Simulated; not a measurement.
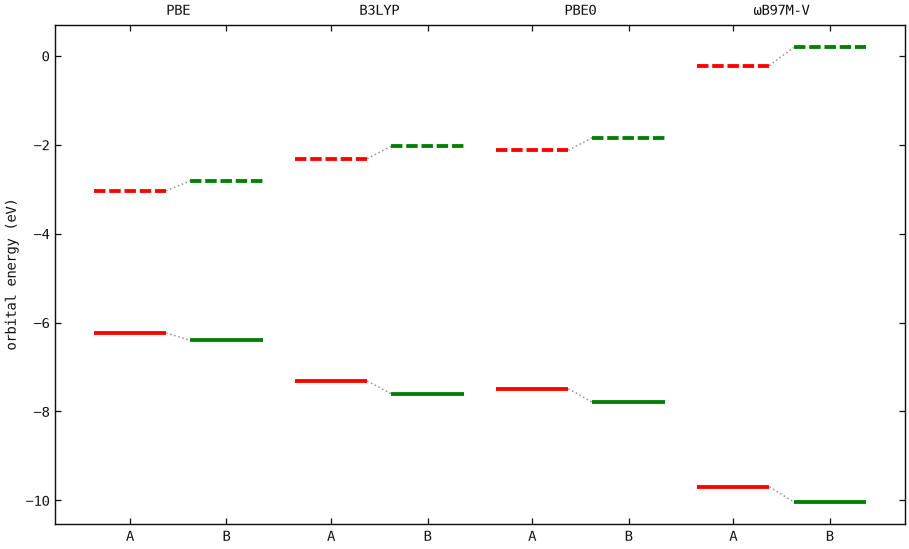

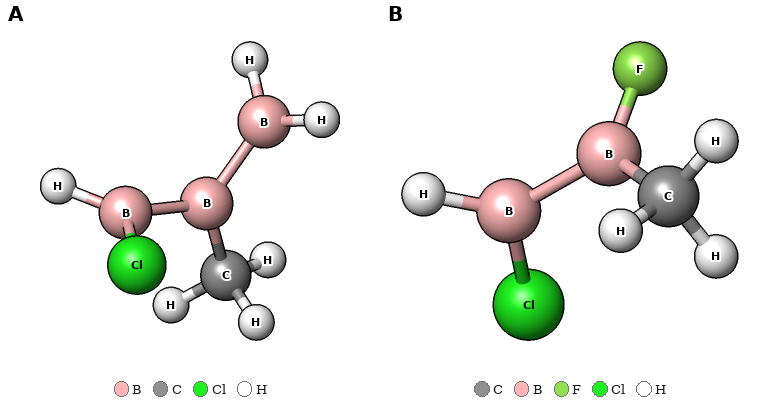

One change: A, CH₆B₃Cl (SMILES BB(C)BCl), becomes B, CH₄B₂ClF (SMILES CB(F)BCl). BH₂ on B is replaced by F. HOMO (solid) and LUMO (dashed) computed in def2-TZVPP at PBE0-D4/def2-TZVP geometries, both minima by their frequencies, gas phase. Empty levels above zero depend strongly on the basis.

> What does the change do to HOMO and LUMO?

PBE: the HOMO falls by 0.17 eV, the LUMO rises by 0.23 eV, and the separation goes from 3.20 to 3.59 eV. B3LYP: the HOMO falls by 0.29 eV, the LUMO rises by 0.28 eV, and the separation goes from 5.00 to 5.57 eV. PBE0: the HOMO falls by 0.31 eV, the LUMO rises by 0.28 eV, and the separation goes from 5.36 to 5.96 eV. ωB97M-V: the HOMO falls by 0.33 eV, the LUMO rises by 0.41 eV, and the separation goes from 9.47 to 10.22 eV.

> Do the functionals agree on the effect?

They agree on the direction for both levels; the HOMO shift lies between −0.33 and −0.17 eV and the LUMO shift between 0.23 and 0.41 eV, while the separations themselves differ by up to 6.6 eV between functionals.

Caveats: one conformer of each flexible molecule.
